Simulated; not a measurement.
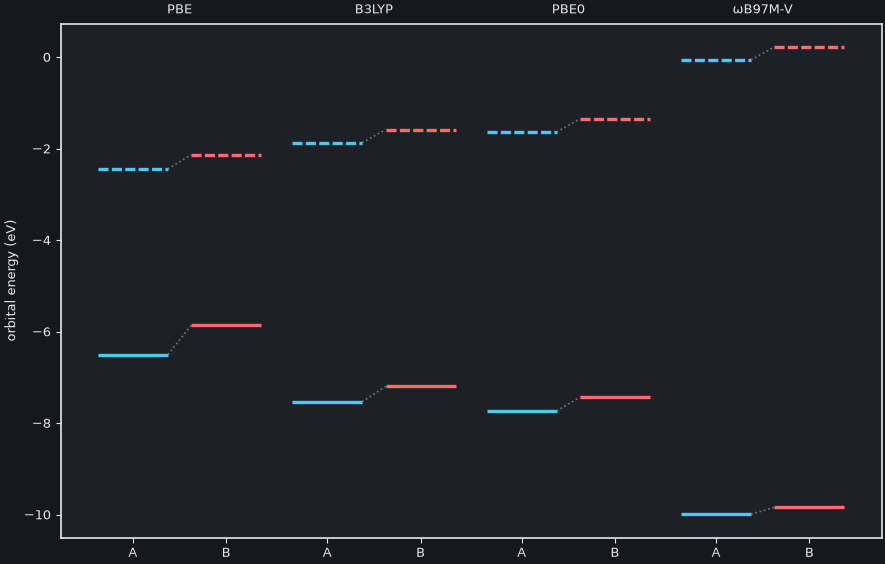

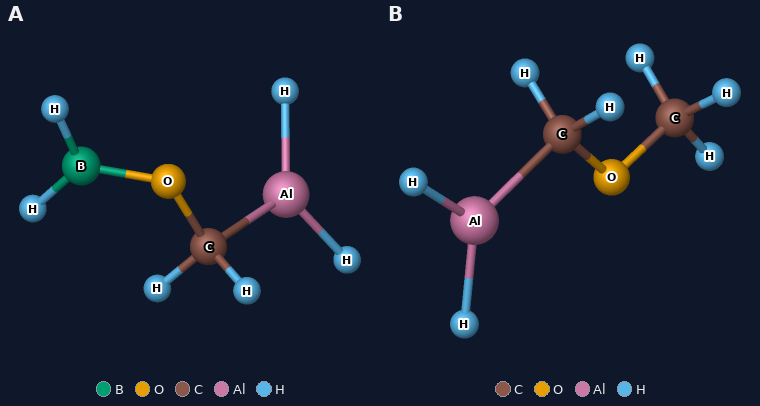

One change: A, CH₆AlBO (SMILES BO[CH2][AlH2]), becomes B, C₂H₇AlO (SMILES CO[CH2][AlH2]). BH₂ on O is replaced by CH₃. HOMO (solid) and LUMO (dashed) computed in def2-TZVPP at PBE0-D4/def2-TZVP geometries, both minima by their frequencies, gas phase. Empty levels above zero depend strongly on the basis.

### What does the change do to HOMO and LUMO?

PBE: the HOMO rises by 0.64 eV, the LUMO rises by 0.31 eV, and the separation goes from 4.06 to 3.73 eV. B3LYP: the HOMO rises by 0.33 eV, the LUMO rises by 0.29 eV, and the separation goes from 5.66 to 5.62 eV. PBE0: the HOMO rises by 0.30 eV, the LUMO rises by 0.29 eV, and the separation goes from 6.10 to 6.09 eV. ωB97M-V: the HOMO rises by 0.15 eV, the LUMO rises by 0.28 eV, and the separation goes from 9.93 to 10.06 eV.

### Do the functionals agree on the effect?

They agree on the direction for both levels; the HOMO shift lies between 0.15 and 0.64 eV and the LUMO shift between 0.28 and 0.31 eV, while the separations themselves differ by up to 6.3 eV between functionals.

Known limits of this run: one conformer of each flexible molecule.
